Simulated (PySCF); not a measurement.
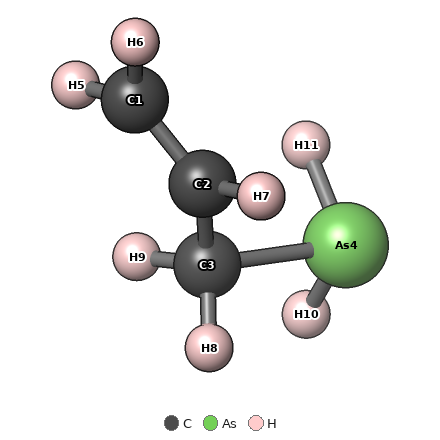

C₃H₇As, SMILES C=CC[AsH2]. Vertical core-electron binding energies by ΔSCF (SCAN, pcX-2 on the ionised atom, pcseg-1 elsewhere, spin-free X2C; PySCF, at a GFN2-xTB geometry (no frequency check)), gas phase, against the vacuum level. One atom of each kind was ionised; within a panel, areas follow the number of like atoms, Gaussians of 1.0 eV full width. Only the regions named are shown. Lines closer than the width merge in the curve.

**Predict the C 1s photoelectron lines.**

```
level  atoms  binding energy (eV)
 C 1s     C2                290.6
 C 1s     C3                290.6
 C 1s     C1                289.9
```

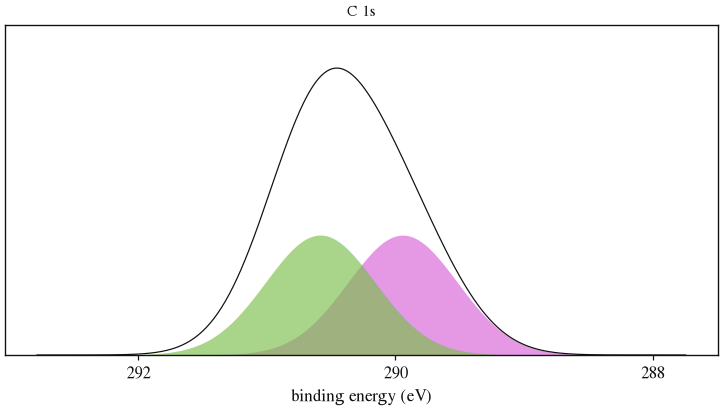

Note: one conformer of a flexible molecule; the tight-binding geometry is rougher than a DFT one and adds to the error.

Timing: the PySCF run behind this (11 atoms in its input) took 40 s of wall time on one thread (processor not recorded).
